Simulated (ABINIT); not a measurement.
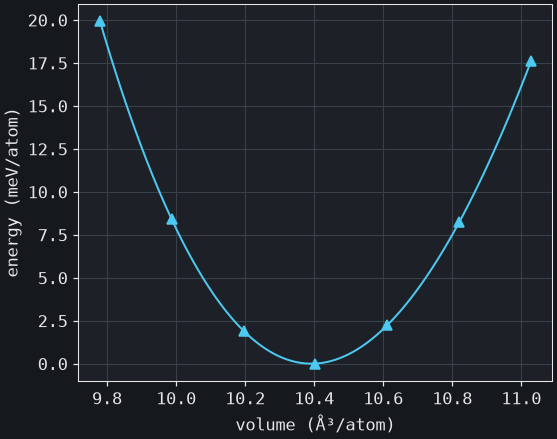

Plotted: energy against volume for B₂P, space group R-3m (No. 166) (cell built by us, not taken from a database).

Starting cell:
```yaml
crystal:
  lattice:
    - [1.51512, 0.87475, 3.92488]
    - [-1.51512, 0.87475, 3.92488]
    - [0.00000, -1.74950, 3.92488]
  atoms:
    - { symbol: B, position: [0.42934, 0.42934, 0.42934] }
    - { symbol: B, position: [0.57066, 0.57066, 0.57066] }
    - { symbol: P, position: [0.00000, 0.00000, 0.00000] }
```

Computed with ABINIT 10.8.3: plane-wave DFT, no spin polarisation; energies at scaled volumes of the given cell, shape and fractions fixed, counted from the fit's minimum, third-order Birch-Murnaghan fit. Level: PBE.

k mesh 10×10×10; occupations Fermi–Dirac; smearing width 0.05 eV; potentials JTH PAW PBE v2.0; wave cutoff 544.2 eV; program settings ecut fine grid 1088.46 eV.

From this curve and the settings, what does the calculation give for the pressure at the same points?

The pressure falls from 10.72 GPa at volume 9.78 Å³/atom to −8.63 GPa at 11.03 Å³/atom, and changes sign near 10.38 Å³/atom.

```tsv
volume (Å³/atom)	pressure (GPa)
9.78	10.72
9.99	6.64
10.20	2.94
10.40	-0.40
10.61	-3.42
10.82	-6.16
11.03	-8.63
```

Caveats: pressures at fixed basis lie under the slope of the energies; shape and atomic fractions are frozen while scaling, which makes layered, chain and framework solids too stiff.

Timing: the PBE equation of state behind this (3 atoms in its input) took 4.4 min of wall time on one thread of Arm Neoverse V2. Command: `abinit run.abi > log 2>&1`. The host was shared, so the time is rough.
